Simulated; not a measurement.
Molecular dynamics of HfNH3Cl4 (part 1 of 3)

System: HfNH3Cl4.
Method: RKS PBE-D4/def2-SVP.

It belongs to a series of runs on one base structure; here: dynamics from the highest image of the converged band. Figures and captions count atoms from 1; the log counts them from 0 in places.

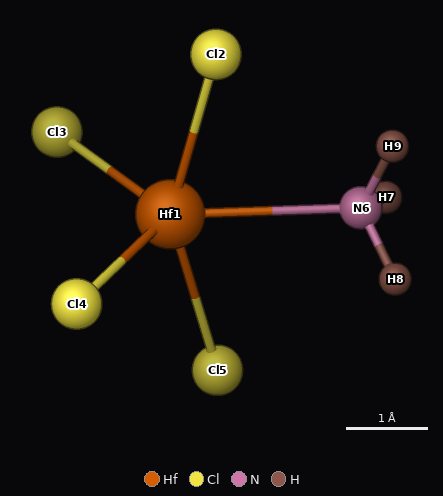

**Figure 1.** The structure as given in the input (ball-and-stick view, seen at a tilt; atoms are numbered from 1 in the order of the input). Sticks mark near contacts. Bond lengths as drawn: Cl–Hf 2.35 to 2.42 Å, Hf–N 2.38 Å and H–N 1.03 Å.

### Input file
```yaml
crystal:
  periodic: [false, false, false]
  atoms:
    - { symbol: Hf, position_ang: [-0.255976, 0.338072, 0.07032] }
    - { symbol: Cl, position_ang: [0.176759, 0.974015, 2.361939] }
    - { symbol: Cl, position_ang: [1.666102, -0.972424, -0.249142] }
    - { symbol: Cl, position_ang: [-0.093262, 2.478635, -0.882523] }
    - { symbol: Cl, position_ang: [-1.622308, -0.672902, -1.644107] }
    - { symbol: "N", position_ang: [-2.178097, -0.435025, 1.234215] }
    - { symbol: H, position_ang: [-2.247776, -1.463385, 1.191877] }
    - { symbol: H, position_ang: [-3.04861, -0.089697, 0.802303] }
    - { symbol: H, position_ang: [-2.168031, -0.157291, 2.227318] }
basis:
  gaussian: { orbitals: def2-SVP }
hamiltonian:
  xc: pbe
  dispersion: d4
md:
  timestep: 0.5
  n_steps: 200
  ensemble: nve
  temperature: 300.0
  initial_velocities: maxwell_boltzmann
  seed: 2925
```

Launched with:
```bash
dft run input.yaml --threads 4 --pin off --max-ram 5120MiB --backend cpu --events-out ev --progress --plain --runs-dir out
```

### Output
```
Engine: dft, aarch64-unknown-linux-gnu
Functional definition: PBE
  parameter kappa = 0.804
  parameter beta = 0.06672455060314922
  exchange = pbe_x(kappa = kappa, mu = beta*pi^2/3)
  correlation = pbe_c(beta = beta)
1440 factors; their error is unknown
mean field evaluation 1: about -52901.2439 eV, gradient 5.5e1 eV
mean field evaluation 2: about -52885.2210 eV, gradient 9.7e1 eV
mean field evaluation 4: about -52907.0019 eV, gradient 1.1e1 eV
mean field evaluation 8: about -52907.3411 eV, gradient 2.3e-1 eV
mean field evaluation 16: about -52907.2271 eV, gradient 2.4e-4 eV
mean field -52907.22713733 eV, -1944.3047354902 hartree, gradient 3.0e-5 eV, S^2 0.000000; 0 other end points of the search recorded, 0 dependent functions left out
the calculation of the forces begins
reference -52907.22721893 eV, -1944.3047384890 hartree; 45, 45 occupied and 88, 88 virtual orbitals, 1440 factors
md step     0: t =     0.00 fs  T =   300.0 K  F+E_penalty+E_count = -52907.54562723 eV  E_kin = 0.271446 eV  conserved = -52907.27418123 eV  (28 SCF iters)
these checks for a lower state are left out or cut short: starts, cluster_reference, orbital_swaps, neighbouring_geometries, increment
1440 factors; their error is unknown
mean field -52907.21798904 eV, -1944.3043992968 hartree, gradient 8.1e-6 eV, S^2 0.000000; 0 other end points of the search recorded, 0 dependent functions left out
the calculation of the forces begins
reference -52907.21807068 eV, -1944.3044022970 hartree; 45, 45 occupied and 88, 88 virtual orbitals, 1440 factors
md step     1: t =     0.50 fs  T =   290.6 K  F+E_penalty+E_count = -52907.53696694 eV  E_kin = 0.262901 eV  conserved = -52907.27406549 eV  (30 SCF iters, 3 dispersion substeps)
[... from here on the SCF iterations and repeated set-up lines of each step are left out, up to the last step ...]
md step     2: t =     1.00 fs  T =   265.4 K  F+E_penalty+E_count = -52907.51367805 eV  E_kin = 0.240157 eV  conserved = -52907.27352148 eV  (30 SCF iters, 3 dispersion substeps)
md step     3: t =     1.50 fs  T =   234.1 K  F+E_penalty+E_count = -52907.48454132 eV  E_kin = 0.211790 eV  conserved = -52907.27275150 eV  (30 SCF iters, 3 dispersion substeps)
md step     4: t =     2.00 fs  T =   209.3 K  F+E_penalty+E_count = -52907.46155820 eV  E_kin = 0.189404 eV  conserved = -52907.27215449 eV  (30 SCF iters, 3 dispersion substeps)
md step     5: t =     2.50 fs  T =   200.9 K  F+E_penalty+E_count = -52907.45389715 eV  E_kin = 0.181817 eV  conserved = -52907.27208042 eV  (29 SCF iters, 3 dispersion substeps)
md step     6: t =     3.00 fs  T =   210.1 K  F+E_penalty+E_count = -52907.46270608 eV  E_kin = 0.190147 eV  conserved = -52907.27255874 eV  (29 SCF iters, 3 dispersion substeps)
md step     7: t =     3.50 fs  T =   229.2 K  F+E_penalty+E_count = -52907.48066703 eV  E_kin = 0.207388 eV  conserved = -52907.27327890 eV  (30 SCF iters, 3 dispersion substeps)
md step     8: t =     4.00 fs  T =   246.2 K  F+E_penalty+E_count = -52907.49658371 eV  E_kin = 0.222744 eV  conserved = -52907.27383933 eV  (29 SCF iters, 3 dispersion substeps)
md step     9: t =     4.50 fs  T =   251.4 K  F+E_penalty+E_count = -52907.50144194 eV  E_kin = 0.227433 eV  conserved = -52907.27400865 eV  (31 SCF iters, 3 dispersion substeps)
md step    10: t =     5.00 fs  T =   241.3 K  F+E_penalty+E_count = -52907.49210221 eV  E_kin = 0.218309 eV  conserved = -52907.27379280 eV  (32 SCF iters, 3 dispersion substeps)
md step    11: t =     5.50 fs  T =   218.9 K  F+E_penalty+E_count = -52907.47144569 eV  E_kin = 0.198101 eV  conserved = -52907.27334508 eV  (31 SCF iters, 3 dispersion substeps)
md step    12: t =     6.00 fs  T =   191.5 K  F+E_penalty+E_count = -52907.44615777 eV  E_kin = 0.173308 eV  conserved = -52907.27284939 eV  (31 SCF iters, 3 dispersion substeps)
md step    13: t =     6.50 fs  T =   167.4 K  F+E_penalty+E_count = -52907.42388182 eV  E_kin = 0.151430 eV  conserved = -52907.27245204 eV  (32 SCF iters, 3 dispersion substeps)
md step    14: t =     7.00 fs  T =   153.2 K  F+E_penalty+E_count = -52907.41085050 eV  E_kin = 0.138607 eV  conserved = -52907.27224378 eV  (31 SCF iters, 3 dispersion substeps)
md step    15: t =     7.50 fs  T =   152.6 K  F+E_penalty+E_count = -52907.41035935 eV  E_kin = 0.138093 eV  conserved = -52907.27226592 eV  (30 SCF iters, 3 dispersion substeps)
md step    16: t =     8.00 fs  T =   165.3 K  F+E_penalty+E_count = -52907.42205474 eV  E_kin = 0.149537 eV  conserved = -52907.27251773 eV  (31 SCF iters, 3 dispersion substeps)
md step    17: t =     8.50 fs  T =   186.8 K  F+E_penalty+E_count = -52907.44195247 eV  E_kin = 0.168998 eV  conserved = -52907.27295441 eV  (31 SCF iters, 3 dispersion substeps)
md step    18: t =     9.00 fs  T =   209.7 K  F+E_penalty+E_count = -52907.46321255 eV  E_kin = 0.189735 eV  conserved = -52907.27347748 eV  (49 SCF iters, 3 dispersion substeps)
md step    19: t =     9.50 fs  T =   225.3 K  F+E_penalty+E_count = -52907.47778731 eV  E_kin = 0.203857 eV  conserved = -52907.27392982 eV  (31 SCF iters, 3 dispersion substeps)
md step    20: t =    10.00 fs  T =   226.4 K  F+E_penalty+E_count = -52907.47895132 eV  E_kin = 0.204832 eV  conserved = -52907.27411901 eV  (31 SCF iters, 3 dispersion substeps)
md step    21: t =    10.50 fs  T =   210.4 K  F+E_penalty+E_count = -52907.46425083 eV  E_kin = 0.190352 eV  conserved = -52907.27389842 eV  (30 SCF iters, 3 dispersion substeps)
md step    22: t =    11.00 fs  T =   181.6 K  F+E_penalty+E_count = -52907.43760119 eV  E_kin = 0.164313 eV  conserved = -52907.27328844 eV  (30 SCF iters, 3 dispersion substeps)
md step    23: t =    11.50 fs  T =   150.5 K  F+E_penalty+E_count = -52907.40874786 eV  E_kin = 0.136198 eV  conserved = -52907.27254996 eV  (30 SCF iters, 3 dispersion substeps)
md step    24: t =    12.00 fs  T =   129.4 K  F+E_penalty+E_count = -52907.38916042 eV  E_kin = 0.117077 eV  conserved = -52907.27208381 eV  (30 SCF iters, 3 dispersion substeps)
md step    25: t =    12.50 fs  T =   125.8 K  F+E_penalty+E_count = -52907.38600100 eV  E_kin = 0.113840 eV  conserved = -52907.27216102 eV  (30 SCF iters, 3 dispersion substeps)
md step    26: t =    13.00 fs  T =   138.6 K  F+E_penalty+E_count = -52907.39810852 eV  E_kin = 0.125396 eV  conserved = -52907.27271253 eV  (30 SCF iters, 3 dispersion substeps)
md step    27: t =    13.50 fs  T =   158.7 K  F+E_penalty+E_count = -52907.41699705 eV  E_kin = 0.143602 eV  conserved = -52907.27339510 eV  (31 SCF iters, 3 dispersion substeps)
md step    28: t =    14.00 fs  T =   174.7 K  F+E_penalty+E_count = -52907.43195371 eV  E_kin = 0.158099 eV  conserved = -52907.27385434 eV  (31 SCF iters, 3 dispersion substeps)
md step    29: t =    14.50 fs  T =   178.5 K  F+E_penalty+E_count = -52907.43545662 eV  E_kin = 0.161529 eV  conserved = -52907.27392729 eV  (31 SCF iters, 3 dispersion substeps)
md step    30: t =    15.00 fs  T =   168.2 K  F+E_penalty+E_count = -52907.42585616 eV  E_kin = 0.152197 eV  conserved = -52907.27365946 eV  (31 SCF iters, 3 dispersion substeps)
md step    31: t =    15.50 fs  T =   147.7 K  F+E_penalty+E_count = -52907.40689016 eV  E_kin = 0.133683 eV  conserved = -52907.27320699 eV  (31 SCF iters, 3 dispersion substeps)
md step    32: t =    16.00 fs  T =   124.5 K  F+E_penalty+E_count = -52907.38537589 eV  E_kin = 0.112638 eV  conserved = -52907.27273801 eV  (31 SCF iters, 3 dispersion substeps)
md step    33: t =    16.50 fs  T =   106.3 K  F+E_penalty+E_count = -52907.36857587 eV  E_kin = 0.096194 eV  conserved = -52907.27238178 eV  (31 SCF iters, 3 dispersion substeps)
md step    34: t =    17.00 fs  T =    99.3 K  F+E_penalty+E_count = -52907.36208801 eV  E_kin = 0.089870 eV  conserved = -52907.27221787 eV  (31 SCF iters, 3 dispersion substeps)
md step    35: t =    17.50 fs  T =   106.3 K  F+E_penalty+E_count = -52907.36850540 eV  E_kin = 0.096224 eV  conserved = -52907.27228144 eV  (31 SCF iters, 3 dispersion substeps)
md step    36: t =    18.00 fs  T =   126.3 K  F+E_penalty+E_count = -52907.38681827 eV  E_kin = 0.114252 eV  conserved = -52907.27256649 eV  (31 SCF iters, 3 dispersion substeps)
md step    37: t =    18.50 fs  T =   154.2 K  F+E_penalty+E_count = -52907.41252937 eV  E_kin = 0.139509 eV  conserved = -52907.27302023 eV  (31 SCF iters, 3 dispersion substeps)
md step    38: t =    19.00 fs  T =   182.4 K  F+E_penalty+E_count = -52907.43856169 eV  E_kin = 0.165029 eV  conserved = -52907.27353242 eV  (31 SCF iters, 3 dispersion substeps)
md step    39: t =    19.50 fs  T =   202.4 K  F+E_penalty+E_count = -52907.45708116 eV  E_kin = 0.183146 eV  conserved = -52907.27393522 eV  (31 SCF iters, 3 dispersion substeps)
md step    40: t =    20.00 fs  T =   207.9 K  F+E_penalty+E_count = -52907.46215587 eV  E_kin = 0.188114 eV  conserved = -52907.27404187 eV  (31 SCF iters, 3 dispersion substeps)
md step    41: t =    20.50 fs  T =   197.7 K  F+E_penalty+E_count = -52907.45258466 eV  E_kin = 0.178845 eV  conserved = -52907.27373985 eV  (30 SCF iters, 3 dispersion substeps)
md step    42: t =    21.00 fs  T =   177.2 K  F+E_penalty+E_count = -52907.43343842 eV  E_kin = 0.160329 eV  conserved = -52907.27310988 eV  (30 SCF iters, 3 dispersion substeps)
md step    43: t =    21.50 fs  T =   157.1 K  F+E_penalty+E_count = -52907.41462432 eV  E_kin = 0.142166 eV  conserved = -52907.27245866 eV  (30 SCF iters, 3 dispersion substeps)
md step    44: t =    22.00 fs  T =   148.1 K  F+E_penalty+E_count = -52907.40616074 eV  E_kin = 0.133999 eV  conserved = -52907.27216205 eV  (30 SCF iters, 3 dispersion substeps)
md step    45: t =    22.50 fs  T =   154.9 K  F+E_penalty+E_count = -52907.41257440 eV  E_kin = 0.140181 eV  conserved = -52907.27239319 eV  (30 SCF iters, 3 dispersion substeps)
md step    46: t =    23.00 fs  T =   173.9 K  F+E_penalty+E_count = -52907.43034392 eV  E_kin = 0.157354 eV  conserved = -52907.27298972 eV  (30 SCF iters, 3 dispersion substeps)
md step    47: t =    23.50 fs  T =   195.3 K  F+E_penalty+E_count = -52907.45027873 eV  E_kin = 0.176682 eV  conserved = -52907.27359668 eV  (30 SCF iters, 3 dispersion substeps)
md step    48: t =    24.00 fs  T =   208.8 K  F+E_penalty+E_count = -52907.46281794 eV  E_kin = 0.188894 eV  conserved = -52907.27392422 eV  (31 SCF iters, 3 dispersion substeps)
md step    49: t =    24.50 fs  T =   208.5 K  F+E_penalty+E_count = -52907.46251752 eV  E_kin = 0.188633 eV  conserved = -52907.27388478 eV  (31 SCF iters, 3 dispersion substeps)
md step    50: t =    25.00 fs  T =   194.5 K  F+E_penalty+E_count = -52907.44958546 eV  E_kin = 0.176024 eV  conserved = -52907.27356196 eV  (31 SCF iters, 3 dispersion substeps)
md step    51: t =    25.50 fs  T =   172.0 K  F+E_penalty+E_count = -52907.42876448 eV  E_kin = 0.155654 eV  conserved = -52907.27311027 eV  (50 SCF iters, 3 dispersion substeps)
md step    52: t =    26.00 fs  T =   148.4 K  F+E_penalty+E_count = -52907.40699089 eV  E_kin = 0.134313 eV  conserved = -52907.27267806 eV  (31 SCF iters, 3 dispersion substeps)
md step    53: t =    26.50 fs  T =   131.1 K  F+E_penalty+E_count = -52907.39103633 eV  E_kin = 0.118662 eV  conserved = -52907.27237455 eV  (31 SCF iters, 3 dispersion substeps)
md step    54: t =    27.00 fs  T =   125.4 K  F+E_penalty+E_count = -52907.38570507 eV  E_kin = 0.113438 eV  conserved = -52907.27226663 eV  (31 SCF iters, 3 dispersion substeps)
md step    55: t =    27.50 fs  T =   133.0 K  F+E_penalty+E_count = -52907.39271245 eV  E_kin = 0.120331 eV  conserved = -52907.27238152 eV  (30 SCF iters, 3 dispersion substeps)
md step    56: t =    28.00 fs  T =   152.0 K  F+E_penalty+E_count = -52907.41023776 eV  E_kin = 0.137533 eV  conserved = -52907.27270476 eV  (31 SCF iters, 3 dispersion substeps)
md step    57: t =    28.50 fs  T =   176.9 K  F+E_penalty+E_count = -52907.43319465 eV  E_kin = 0.160024 eV  conserved = -52907.27317058 eV  (31 SCF iters, 3 dispersion substeps)
md step    58: t =    29.00 fs  T =   199.7 K  F+E_penalty+E_count = -52907.45435040 eV  E_kin = 0.180698 eV  conserved = -52907.27365255 eV  (31 SCF iters, 3 dispersion substeps)
md step    59: t =    29.50 fs  T =   212.7 K  F+E_penalty+E_count = -52907.46638594 eV  E_kin = 0.192412 eV  conserved = -52907.27397439 eV  (31 SCF iters, 3 dispersion substeps)
md step    60: t =    30.00 fs  T =   210.7 K  F+E_penalty+E_count = -52907.46465167 eV  E_kin = 0.190686 eV  conserved = -52907.27396582 eV  (31 SCF iters, 3 dispersion substeps)
md step    61: t =    30.50 fs  T =   194.6 K  F+E_penalty+E_count = -52907.44969168 eV  E_kin = 0.176122 eV  conserved = -52907.27356959 eV  (31 SCF iters, 3 dispersion substeps)
md step    62: t =    31.00 fs  T =   171.3 K  F+E_penalty+E_count = -52907.42793710 eV  E_kin = 0.155000 eV  conserved = -52907.27293700 eV  (31 SCF iters, 3 dispersion substeps)
md step    63: t =    31.50 fs  T =   151.2 K  F+E_penalty+E_count = -52907.40924767 eV  E_kin = 0.136848 eV  conserved = -52907.27239994 eV  (31 SCF iters, 3 dispersion substeps)
md step    64: t =    32.00 fs  T =   143.2 K  F+E_penalty+E_count = -52907.40187106 eV  E_kin = 0.129602 eV  conserved = -52907.27226866 eV  (31 SCF iters, 3 dispersion substeps)
md step    65: t =    32.50 fs  T =   149.5 K  F+E_penalty+E_count = -52907.40782851 eV  E_kin = 0.135227 eV  conserved = -52907.27260146 eV  (31 SCF iters, 3 dispersion substeps)
md step    66: t =    33.00 fs  T =   164.5 K  F+E_penalty+E_count = -52907.42202865 eV  E_kin = 0.148856 eV  conserved = -52907.27317216 eV  (31 SCF iters, 3 dispersion substeps)
md step    67: t =    33.50 fs  T =   179.0 K  F+E_penalty+E_count = -52907.43559562 eV  E_kin = 0.161937 eV  conserved = -52907.27365846 eV  (31 SCF iters, 3 dispersion substeps)
md step    68: t =    34.00 fs  T =   184.4 K  F+E_penalty+E_count = -52907.44073544 eV  E_kin = 0.166884 eV  conserved = -52907.27385181 eV  (31 SCF iters, 3 dispersion substeps)
md step    69: t =    34.50 fs  T =   177.2 K  F+E_penalty+E_count = -52907.43403892 eV  E_kin = 0.160312 eV  conserved = -52907.27372679 eV  (31 SCF iters, 3 dispersion substeps)
md step    70: t =    35.00 fs  T =   158.8 K  F+E_penalty+E_count = -52907.41705912 eV  E_kin = 0.143675 eV  conserved = -52907.27338364 eV  (31 SCF iters, 3 dispersion substeps)
md step    71: t =    35.50 fs  T =   134.8 K  F+E_penalty+E_count = -52907.39488840 eV  E_kin = 0.121926 eV  conserved = -52907.27296234 eV  (31 SCF iters, 3 dispersion substeps)
md step    72: t =    36.00 fs  T =   112.1 K  F+E_penalty+E_count = -52907.37400114 eV  E_kin = 0.101413 eV  conserved = -52907.27258773 eV  (31 SCF iters, 3 dispersion substeps)
md step    73: t =    36.50 fs  T =    97.1 K  F+E_penalty+E_count = -52907.36024435 eV  E_kin = 0.087894 eV  conserved = -52907.27235041 eV  (31 SCF iters, 3 dispersion substeps)
md step    74: t =    37.00 fs  T =    94.0 K  F+E_penalty+E_count = -52907.35733915 eV  E_kin = 0.085034 eV  conserved = -52907.27230537 eV  (31 SCF iters, 3 dispersion substeps)
md step    75: t =    37.50 fs  T =   103.3 K  F+E_penalty+E_count = -52907.36597749 eV  E_kin = 0.093508 eV  conserved = -52907.27246930 eV  (31 SCF iters, 3 dispersion substeps)
md step    76: t =    38.00 fs  T =   122.4 K  F+E_penalty+E_count = -52907.38356464 eV  E_kin = 0.110750 eV  conserved = -52907.27281431 eV  (31 SCF iters, 3 dispersion substeps)
md step    77: t =    38.50 fs  T =   145.3 K  F+E_penalty+E_count = -52907.40471357 eV  E_kin = 0.131456 eV  conserved = -52907.27325768 eV  (31 SCF iters, 3 dispersion substeps)
md step    78: t =    39.00 fs  T =   164.6 K  F+E_penalty+E_count = -52907.42262499 eV  E_kin = 0.148966 eV  conserved = -52907.27365895 eV  (31 SCF iters, 3 dispersion substeps)
md step    79: t =    39.50 fs  T =   174.0 K  F+E_penalty+E_count = -52907.43132615 eV  E_kin = 0.157477 eV  conserved = -52907.27384893 eV  (31 SCF iters, 3 dispersion substeps)
md step    80: t =    40.00 fs  T =   170.8 K  F+E_penalty+E_count = -52907.42826082 eV  E_kin = 0.154556 eV  conserved = -52907.27370459 eV  (31 SCF iters, 3 dispersion substeps)
md step    81: t =    40.50 fs  T =   157.8 K  F+E_penalty+E_count = -52907.41604576 eV  E_kin = 0.142794 eV  conserved = -52907.27325179 eV  (31 SCF iters, 3 dispersion substeps)
md step    82: t =    41.00 fs  T =   142.8 K  F+E_penalty+E_count = -52907.40190629 eV  E_kin = 0.129196 eV  conserved = -52907.27271065 eV  (31 SCF iters, 3 dispersion substeps)
md step    83: t =    41.50 fs  T =   134.7 K  F+E_penalty+E_count = -52907.39425155 eV  E_kin = 0.121861 eV  conserved = -52907.27239101 eV  (31 SCF iters, 3 dispersion substeps)
md step    84: t =    42.00 fs  T =   138.7 K  F+E_penalty+E_count = -52907.39802094 eV  E_kin = 0.125544 eV  conserved = -52907.27247718 eV  (49 SCF iters, 3 dispersion substeps)
md step    85: t =    42.50 fs  T =   153.7 K  F+E_penalty+E_count = -52907.41194116 eV  E_kin = 0.139049 eV  conserved = -52907.27289215 eV  (31 SCF iters, 3 dispersion substeps)
md step    86: t =    43.00 fs  T =   172.7 K  F+E_penalty+E_count = -52907.42962926 eV  E_kin = 0.156250 eV  conserved = -52907.27337885 eV  (31 SCF iters, 3 dispersion substeps)
md step    87: t =    43.50 fs  T =   187.6 K  F+E_penalty+E_count = -52907.44341201 eV  E_kin = 0.169714 eV  conserved = -52907.27369844 eV  (31 SCF iters, 3 dispersion substeps)
md step    88: t =    44.00 fs  T =   192.6 K  F+E_penalty+E_count = -52907.44800817 eV  E_kin = 0.174254 eV  conserved = -52907.27375370 eV  (31 SCF iters, 3 dispersion substeps)
md step    89: t =    44.50 fs  T =   186.3 K  F+E_penalty+E_count = -52907.44217794 eV  E_kin = 0.168600 eV  conserved = -52907.27357832 eV  (31 SCF iters, 3 dispersion substeps)
md step    90: t =    45.00 fs  T =   171.4 K  F+E_penalty+E_count = -52907.42835724 eV  E_kin = 0.155091 eV  conserved = -52907.27326658 eV  (31 SCF iters, 3 dispersion substeps)
md step    91: t =    45.50 fs  T =   152.9 K  F+E_penalty+E_count = -52907.41125460 eV  E_kin = 0.138335 eV  conserved = -52907.27291981 eV  (31 SCF iters, 3 dispersion substeps)
md step    92: t =    46.00 fs  T =   136.6 K  F+E_penalty+E_count = -52907.39624081 eV  E_kin = 0.123614 eV  conserved = -52907.27262655 eV  (31 SCF iters, 3 dispersion substeps)
md step    93: t =    46.50 fs  T =   127.6 K  F+E_penalty+E_count = -52907.38790436 eV  E_kin = 0.115448 eV  conserved = -52907.27245634 eV  (31 SCF iters, 3 dispersion substeps)
md step    94: t =    47.00 fs  T =   128.7 K  F+E_penalty+E_count = -52907.38890688 eV  E_kin = 0.116452 eV  conserved = -52907.27245495 eV  (31 SCF iters, 3 dispersion substeps)
md step    95: t =    47.50 fs  T =   139.9 K  F+E_penalty+E_count = -52907.39924852 eV  E_kin = 0.126615 eV  conserved = -52907.27263398 eV  (31 SCF iters, 3 dispersion substeps)
md step    96: t =    48.00 fs  T =   158.2 K  F+E_penalty+E_count = -52907.41611122 eV  E_kin = 0.143153 eV  conserved = -52907.27295803 eV  (31 SCF iters, 3 dispersion substeps)
md step    97: t =    48.50 fs  T =   178.1 K  F+E_penalty+E_count = -52907.43446864 eV  E_kin = 0.161133 eV  conserved = -52907.27333608 eV  (31 SCF iters, 3 dispersion substeps)
md step    98: t =    49.00 fs  T =   193.3 K  F+E_penalty+E_count = -52907.44855990 eV  E_kin = 0.174928 eV  conserved = -52907.27363207 eV  (31 SCF iters, 3 dispersion substeps)
md step    99: t =    49.50 fs  T =   199.3 K  F+E_penalty+E_count = -52907.45402043 eV  E_kin = 0.180313 eV  conserved = -52907.27370777 eV  (31 SCF iters, 3 dispersion substeps)
md step   100: t =    50.00 fs  T =   195.0 K  F+E_penalty+E_count = -52907.44994826 eV  E_kin = 0.176445 eV  conserved = -52907.27350277 eV  (31 SCF iters, 3 dispersion substeps)
md step   101: t =    50.50 fs  T =   184.1 K  F+E_penalty+E_count = -52907.43970917 eV  E_kin = 0.166603 eV  conserved = -52907.27310572 eV  (30 SCF iters, 3 dispersion substeps)
md step   102: t =    51.00 fs  T =   173.3 K  F+E_penalty+E_count = -52907.42950352 eV  E_kin = 0.156769 eV  conserved = -52907.27273439 eV  (30 SCF iters, 3 dispersion substeps)
```

Timing: the PBE-D4/def2-SVP dynamics run behind this (9 atoms in its input) took 6.5 min of wall time on 4 threads of Arm Neoverse V2, with a peak memory of 0.22 GiB. The host was shared, and the program was a development build.
